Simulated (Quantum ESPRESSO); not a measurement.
# Ta4NiO11: band-structure run (part 1 of 4)

- system: Ta4NiO11 (P2/m, 16 atoms in the cell)
- method: Kohn-Sham DFT of a periodic cell, PBE, SSSP 1.3 efficiency PBE, spin-polarised (Quantum ESPRESSO 7.5)

The structure was built on a prototype by a generator; it need not be a known phase.

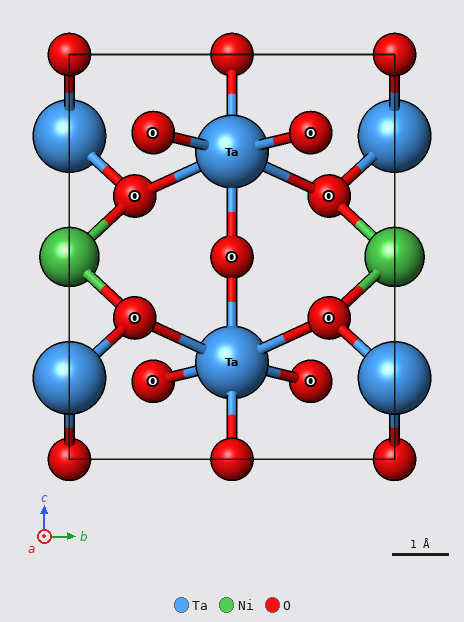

**Figure 1.** The structure (ball-and-stick view of the cell of the calculation, along the a axis). An atom can appear more than once, as a periodic image.

### Input file
```
&CONTROL
  calculation = 'scf'
  prefix = 'pwscf'
  outdir = './tmp'
  pseudo_dir = './pseudo'
  tprnfor = .true.
  tstress = .true.
  disk_io = 'low'
/
&SYSTEM
  ibrav = 0
  celldm(1) = 8
  nat = 16
  ntyp = 3
  ecutwfc = 55
  ecutrho = 440
  nbnd = 89
  occupations = 'smearing'
  smearing = 'fd'
  degauss = 0.00367493
  nspin = 2
  starting_magnetization(1) = 0
  starting_magnetization(2) = 0.0556
  starting_magnetization(3) = 0
/
&ELECTRONS
  conv_thr = 3.2d-09
  electron_maxstep = 120
  mixing_beta = 0.3
/
ATOMIC_SPECIES
Ta   180.9479 Ta_pbe_v1.uspp.F.UPF
Ni    58.6934 ni_pbe_v1.4.uspp.F.UPF
O     15.9990 O.pbe-n-kjpaw_psl.0.1.UPF
CELL_PARAMETERS alat
  1.1269594338395   0.0000000000000   0.0012117868774
  0.0000000000000   1.3758481752410   0.0000000000000
 -0.4691906508527   0.0000000000000   1.7126847704825
ATOMIC_POSITIONS crystal
Ta     0.6133900000    0.5000000000    0.7604200000
Ta     0.3866100000    0.5000000000    0.2395800000
Ta     0.1661500000    0.0000000000    0.7987500000
Ta     0.8338500000    0.0000000000    0.2012500000
Ni     0.5000000000    0.0000000000    0.5000000000
O      0.3327800000    0.7991300000    0.6505300000
O      0.6672200000    0.7991300000    0.3494700000
O      0.9004700000    0.2578600000    0.8071800000
O      0.0995300000    0.2578600000    0.1928200000
O      0.6672200000    0.2008700000    0.3494700000
O      0.3327800000    0.2008700000    0.6505300000
O      0.0995300000    0.7421400000    0.1928200000
O      0.9004700000    0.7421400000    0.8071800000
O      0.5000000000    0.5000000000    0.0000000000
O      0.5000000000    0.0000000000    0.0000000000
O      0.5000000000    0.5000000000    0.5000000000
K_POINTS automatic
4 4 3 0 0 0
```

### File bands.in
```
&CONTROL
  calculation = 'bands'
  prefix = 'pwscf'
  outdir = './tmp'
  pseudo_dir = './pseudo'
  disk_io = 'low'
  verbosity = 'high'
/
&SYSTEM
  ibrav = 0
  celldm(1) = 8
  nat = 16
  ntyp = 3
  ecutwfc = 55
  ecutrho = 440
  nbnd = 89
  occupations = 'smearing'
  smearing = 'fd'
  degauss = 0.00367493
  nspin = 2
  starting_magnetization(1) = 0
  starting_magnetization(2) = 0.0556
  starting_magnetization(3) = 0
/
&ELECTRONS
  conv_thr = 1d-08
  electron_maxstep = 120
  mixing_beta = 0.3
  diago_full_acc = .true.
/
ATOMIC_SPECIES
Ta   180.9479 Ta_pbe_v1.uspp.F.UPF
Ni    58.6934 ni_pbe_v1.4.uspp.F.UPF
O     15.9990 O.pbe-n-kjpaw_psl.0.1.UPF
CELL_PARAMETERS alat
  1.1269594338395   0.0000000000000   0.0012117868774
  0.0000000000000   1.3758481752410   0.0000000000000
 -0.4691906508527   0.0000000000000   1.7126847704825
ATOMIC_POSITIONS crystal
Ta     0.6133900000    0.5000000000    0.7604200000
Ta     0.3866100000    0.5000000000    0.2395800000
Ta     0.1661500000    0.0000000000    0.7987500000
Ta     0.8338500000    0.0000000000    0.2012500000
Ni     0.5000000000    0.0000000000    0.5000000000
O      0.3327800000    0.7991300000    0.6505300000
O      0.6672200000    0.7991300000    0.3494700000
O      0.9004700000    0.2578600000    0.8071800000
O      0.0995300000    0.2578600000    0.1928200000
O      0.6672200000    0.2008700000    0.3494700000
O      0.3327800000    0.2008700000    0.6505300000
O      0.0995300000    0.7421400000    0.1928200000
O      0.9004700000    0.7421400000    0.8071800000
O      0.5000000000    0.5000000000    0.0000000000
O      0.5000000000    0.0000000000    0.0000000000
O      0.5000000000    0.5000000000    0.5000000000
K_POINTS crystal
60
 0.0000000000  0.0000000000  0.0000000000 1
 0.0000000000  0.0000000000  0.1000000000 1
 0.0000000000  0.0000000000  0.2000000000 1
 0.0000000000  0.0000000000  0.3000000000 1
 0.0000000000  0.0000000000  0.4000000000 1
 0.0000000000  0.0000000000  0.5000000000 1
-0.0639263311  0.0000000000  0.5265101606 1
-0.1278526621  0.0000000000  0.5530203212 1
-0.1917789932  0.0000000000  0.5795304818 1
-0.2557053242  0.0000000000  0.6060406424 1
-0.3196316553  0.0000000000  0.6325508030 1
-0.3835579863  0.0000000000  0.6590609636 1
-0.4474843174  0.0000000000  0.6855711242 1
-0.4737421587  0.0000000000  0.5927855621 1
-0.5000000000  0.0000000000  0.5000000000 1
-0.5000000000  0.0833333333  0.5000000000 1
-0.5000000000  0.1666666667  0.5000000000 1
-0.5000000000  0.2500000000  0.5000000000 1
-0.5000000000  0.3333333333  0.5000000000 1
-0.5000000000  0.4166666667  0.5000000000 1
-0.5000000000  0.5000000000  0.5000000000 1
-0.5262578413  0.5000000000  0.4072144379 1
-0.5525156826  0.5000000000  0.3144288758 1
-0.5350104551  0.5000000000  0.2096192506 1
-0.5175052275  0.5000000000  0.1048096253 1
-0.5000000000  0.5000000000  0.0000000000 1
-0.5000000000  0.4285714286  0.0000000000 1
-0.5000000000  0.3571428571  0.0000000000 1
-0.5000000000  0.2857142857  0.0000000000 1
-0.5000000000  0.2142857143  0.0000000000 1
-0.5000000000  0.1428571429  0.0000000000 1
-0.5000000000  0.0714285714  0.0000000000 1
-0.5000000000  0.0000000000  0.0000000000 1
-0.5175052275  0.0000000000  0.1048096253 1
-0.5350104551  0.0000000000  0.2096192506 1
-0.5525156826  0.0000000000  0.3144288758 1
-0.4474843174  0.5000000000  0.6855711242 1
-0.3915487777  0.5000000000  0.6623747336 1
-0.3356132380  0.5000000000  0.6391783431 1
-0.2796776983  0.5000000000  0.6159819526 1
-0.2237421587  0.5000000000  0.5927855621 1
-0.1678066190  0.5000000000  0.5695891716 1
-0.1118710793  0.5000000000  0.5463927810 1
-0.0559355397  0.5000000000  0.5231963905 1
 0.0000000000  0.5000000000  0.5000000000 1
 0.0000000000  0.5000000000  0.4166666667 1
 0.0000000000  0.5000000000  0.3333333333 1
 0.0000000000  0.5000000000  0.2500000000 1
 0.0000000000  0.5000000000  0.1666666667 1
 0.0000000000  0.5000000000  0.0833333333 1
 0.0000000000  0.5000000000  0.0000000000 1
 0.0000000000  0.0000000000  0.5000000000 1
 0.0000000000  0.0625000000  0.5000000000 1
 0.0000000000  0.1250000000  0.5000000000 1
 0.0000000000  0.1875000000  0.5000000000 1
 0.0000000000  0.2500000000  0.5000000000 1
 0.0000000000  0.3125000000  0.5000000000 1
 0.0000000000  0.3750000000  0.5000000000 1
 0.0000000000  0.4375000000  0.5000000000 1
 0.0000000000  0.5000000000  0.5000000000 1
```

Hardware: 4 threads of Arm Neoverse V2, 24 GiB of memory available, shared host.

Launched with:
```bash
OMP_NUM_THREADS=1 mpirun -n 4 pw.x -nk 2 -in pw.in > pw.out
OMP_NUM_THREADS=1 mpirun -n 4 pw.x -nk 4 -in bands.in > bands.out
```

### Log
```
This program is part of the open-source Quantum ESPRESSO suite
     for quantum simulation of materials; please cite
         "P. Giannozzi et al., J. Phys.:Condens. Matter 21 395502 (2009);
         "P. Giannozzi et al., J. Phys.:Condens. Matter 29 465901 (2017);
         "P. Giannozzi et al., J. Chem. Phys. 152 154105 (2020);
          URL
     in publications or presentations arising from this work. More details at

     file O.pbe-n-kjpaw_psl.0.1.UPF: wavefunction(s)  2P renormalized
     Message from routine setup:
     using ibrav=0 with symmetry is DISCOURAGED, use correct ibrav instead

     K-points division:     npool     =       2
     Subspace diagonalization in iterative solution of the eigenvalue problem:
     a serial algorithm will be used

     --------------------
     sticks:   dense  smooth     PW     G-vecs:    dense   smooth      PW
     Min        1740     866    244               106053    37482    5616
     Max        1741     867    245               106054    37483    5617
     Sum        3481    1733    489               212107    74965   11233

     Using Slab Decomposition

     bravais-lattice index     =            0
     lattice parameter (alat)  =       8.0000  a.u.
     unit-cell volume          =    1360.0476 (a.u.)^3
     number of atoms/cell      =           16
     number of atomic types    =            3
     number of electrons       =       136.00
     number of Kohn-Sham states=           89
     kinetic-energy cutoff     =      55.0000  Ry
     charge density cutoff     =     440.0000  Ry
     scf convergence threshold =      3.2E-09
     mixing beta               =       0.3000
     number of iterations used =            8  plain     mixing
     Exchange-correlation= SLA  PW   PBX  PBC
                           (   1   4   3   4   0   0   0)

     celldm(1)=   8.000000  celldm(2)=   0.000000  celldm(3)=   0.000000
     celldm(4)=   0.000000  celldm(5)=   0.000000  celldm(6)=   0.000000

     crystal axes: (cart. coord. in units of alat)
               a(1) = (   1.126959   0.000000   0.001212 )
               a(2) = (   0.000000   1.375848   0.000000 )
               a(3) = (  -0.469191   0.000000   1.712685 )

     reciprocal axes: (cart. coord. in units 2 pi/alat)
               b(1) = (  0.887082 -0.000000  0.243016 )
               b(2) = (  0.000000  0.726824 -0.000000 )
               b(3) = ( -0.000628  0.000000  0.583707 )

     PseudoPot. # 1 for Ta read from file:
     Ta_pbe_v1.uspp.F.UPF
     Pseudo is Ultrasoft + core correction, Zval = 13.0
     Generated by new atomic code, or converted to UPF format
     Using radial grid of  921 points,  7 beta functions with:
                l(1) =   0
                l(2) =   0
                l(3) =   1
                l(4) =   1
                l(5) =   2
                l(6) =   2
                l(7) =   3
     Q(r) pseudized with  6 coefficients,  rinner =    1.300   1.300   1.300
                                                       1.300   1.300   1.300
                                                       1.300

     PseudoPot. # 2 for Ni read from file:
     ni_pbe_v1.4.uspp.F.UPF
     Pseudo is Ultrasoft + core correction, Zval = 18.0
     Generated by new atomic code, or converted to UPF format
     Using radial grid of  865 points,  6 beta functions with:
                l(1) =   0
                l(2) =   0
                l(3) =   1
                l(4) =   1
                l(5) =   2
                l(6) =   2
     Q(r) pseudized with 10 coefficients,  rinner =    0.980   0.980   0.980
                                                       0.980   0.980

     PseudoPot. # 3 for O  read from file:
     O.pbe-n-kjpaw_psl.0.1.UPF
     Pseudo is Projector augmented-wave + core cor, Zval =  6.0
     Generated using "atomic" code by A. Dal Corso  v.5.0.99 svn rev. 10869
     Shape of augmentation charge: BESSEL
     Using radial grid of 1095 points,  4 beta functions with:
                l(1) =   0
                l(2) =   0
                l(3) =   1
                l(4) =   1
     Q(r) pseudized with 0 coefficients

     atomic species   valence    mass     pseudopotential
     Ta               13.00   180.94790     Ta( 1.00)
     Ni               18.00    58.69340     Ni( 1.00)
     O                 6.00    15.99900     O ( 1.00)

     Starting magnetic structure
     atomic species   magnetization
     Ta              0.000
     Ni              0.056
     O               0.000

      4 Sym. Ops., with inversion, found

   Cartesian axes

     site n.     atom                  positions (alat units)
         1        Ta     tau(   1) = (   0.3344837   0.6879241   1.3031031  )
         2        Ta     tau(   2) = (   0.3232851   0.6879241   0.4107935  )
         3        Ta     tau(   3) = (  -0.1875217   0.0000000   1.3682083  )
         4        Ta     tau(   4) = (   0.8452905   0.0000000   0.3456883  )
         5        Ni     tau(   5) = (   0.3288844   0.0000000   0.8569483  )
         6        O      tau(   6) = (   0.0698070   1.0994816   1.1145561  )
         7        O      tau(   7) = (   0.5879618   1.0994816   0.5993405  )
         8        O      tau(   8) = (   0.6360719   0.3547762   1.3835361  )
         9        O      tau(   9) = (   0.0216969   0.3547762   0.3303605  )
        10        O      tau(  10) = (   0.5879618   0.2763666   0.5993405  )
        11        O      tau(  11) = (   0.0698070   0.2763666   1.1145561  )
        12        O      tau(  12) = (   0.0216969   1.0210720   0.3303605  )
        13        O      tau(  13) = (   0.6360719   1.0210720   1.3835361  )
        14        O      tau(  14) = (   0.5634797   0.6879241   0.0006059  )
        15        O      tau(  15) = (   0.5634797   0.0000000   0.0006059  )
        16        O      tau(  16) = (   0.3288844   0.6879241   0.8569483  )

     number of k points=    21  Fermi-Dirac smearing, width (Ry)=  0.0037
                       cart. coord. in units 2pi/alat
        k(    1) = (   0.0000000   0.0000000   0.0000000), wk =   0.0208333
        k(    2) = (  -0.0002092   0.0000000   0.1945689), wk =   0.0416667
        k(    3) = (   0.0000000   0.1817061   0.0000000), wk =   0.0416667
        k(    4) = (  -0.0002092   0.1817061   0.1945689), wk =   0.0833333
        k(    5) = (   0.0000000  -0.3634122   0.0000000), wk =   0.0208333
        k(    6) = (  -0.0002092  -0.3634122   0.1945689), wk =   0.0416667
        k(    7) = (   0.2217705   0.0000000   0.0607541), wk =   0.0416667
        k(    8) = (   0.2215613   0.0000000   0.2553230), wk =   0.0416667
        k(    9) = (   0.2219797   0.0000000  -0.1338148), wk =   0.0416667
        k(   10) = (   0.2217705   0.1817061   0.0607541), wk =   0.0833333
        k(   11) = (   0.2215613   0.1817061   0.2553230), wk =   0.0833333
        k(   12) = (   0.2219797   0.1817061  -0.1338148), wk =   0.0833333
        k(   13) = (   0.2217705  -0.3634122   0.0607541), wk =   0.0416667
        k(   14) = (   0.2215613  -0.3634122   0.2553230), wk =   0.0416667
        k(   15) = (   0.2219797  -0.3634122  -0.1338148), wk =   0.0416667
        k(   16) = (  -0.4435410   0.0000000  -0.1215082), wk =   0.0208333
        k(   17) = (  -0.4437503   0.0000000   0.0730607), wk =   0.0416667
        k(   18) = (  -0.4435410   0.1817061  -0.1215082), wk =   0.0416667
        k(   19) = (  -0.4437503   0.1817061   0.0730607), wk =   0.0833333
        k(   20) = (  -0.4435410  -0.3634122  -0.1215082), wk =   0.0208333
        k(   21) = (  -0.4437503  -0.3634122   0.0730607), wk =   0.0416667

     Dense  grid:   212107 G-vectors     FFT dimensions: (  64,  75,  96)

     Smooth grid:    74965 G-vectors     FFT dimensions: (  45,  54,  72)

     Check: negative core charge=   -0.000001
     Generating pointlists ...
     new r_m :   0.1838 (alat units)  1.4703 (a.u.) for type    1
     new r_m :   0.1890 (alat units)  1.5118 (a.u.) for type    2
     new r_m :   0.1838 (alat units)  1.4703 (a.u.) for type    3

     Initial potential from superposition of free atoms

     starting charge     133.9955, renormalised to     136.0000

     negative rho (up, down):  1.934E-01 1.934E-01
     Starting wfcs are  109 randomized atomic wfcs
     Checking if some PAW data can be deallocated...

     Self-consistent Calculation

     iteration #  1     ecut=    55.00 Ry     beta= 0.30
     Davidson diagonalization with overlap
     ethr =  1.00E-02,  avg # of iterations =  2.1

     negative rho (up, down):  1.948E-01 1.948E-01

     total energy              =   -1366.54449369 Ry
     estimated scf accuracy    <      13.52952878 Ry

     total magnetization       =     0.03 Bohr mag/cell
     absolute magnetization    =     0.17 Bohr mag/cell

     iteration #  2     ecut=    55.00 Ry     beta= 0.30
     Davidson diagonalization with overlap
     ethr =  9.95E-03,  avg # of iterations =  2.9

     negative rho (up, down):  1.954E-01 1.953E-01

     total energy              =   -1364.39034580 Ry
     estimated scf accuracy    <      62.84411179 Ry

     total magnetization       =     0.02 Bohr mag/cell
     absolute magnetization    =     0.05 Bohr mag/cell

     iteration #  3     ecut=    55.00 Ry     beta= 0.30
     Davidson diagonalization with overlap
     ethr =  9.95E-03,  avg # of iterations =  2.5

     negative rho (up, down):  1.963E-01 1.963E-01

     total energy              =   -1370.22252159 Ry
     estimated scf accuracy    <       5.14536736 Ry

     total magnetization       =     0.11 Bohr mag/cell
     absolute magnetization    =     0.18 Bohr mag/cell

     iteration #  4     ecut=    55.00 Ry     beta= 0.30
     Davidson diagonalization with overlap
     ethr =  3.78E-03,  avg # of iterations =  1.5

     negative rho (up, down):  1.974E-01 1.973E-01

     total energy              =   -1370.31590021 Ry
     estimated scf accuracy    <       1.28971729 Ry

     total magnetization       =     0.00 Bohr mag/cell
     absolute magnetization    =     0.19 Bohr mag/cell

     iteration #  5     ecut=    55.00 Ry     beta= 0.30
     Davidson diagonalization with overlap
     ethr =  9.48E-04,  avg # of iterations =  2.3

     negative rho (up, down):  1.985E-01 1.985E-01

     total energy              =   -1370.29582886 Ry
     estimated scf accuracy    <       0.47672958 Ry

     total magnetization       =     0.00 Bohr mag/cell
     absolute magnetization    =     0.16 Bohr mag/cell

     iteration #  6     ecut=    55.00 Ry     beta= 0.30
     Davidson diagonalization with overlap
     ethr =  3.51E-04,  avg # of iterations =  6.1

     negative rho (up, down):  2.005E-01 2.005E-01

     total energy              =   -1370.26329280 Ry
     estimated scf accuracy    <       0.15330061 Ry

     total magnetization       =     0.00 Bohr mag/cell
     absolute magnetization    =     0.12 Bohr mag/cell

     iteration #  7     ecut=    55.00 Ry     beta= 0.30
     Davidson diagonalization with overlap
     ethr =  1.13E-04,  avg # of iterations =  6.7

     negative rho (up, down):  2.009E-01 2.009E-01
```

The PBE band structure behind this (16 atoms in its input) took 16 min of wall time on 4 MPI ranks of Arm Neoverse V2. The machine was shared with other jobs, which can slow a run.
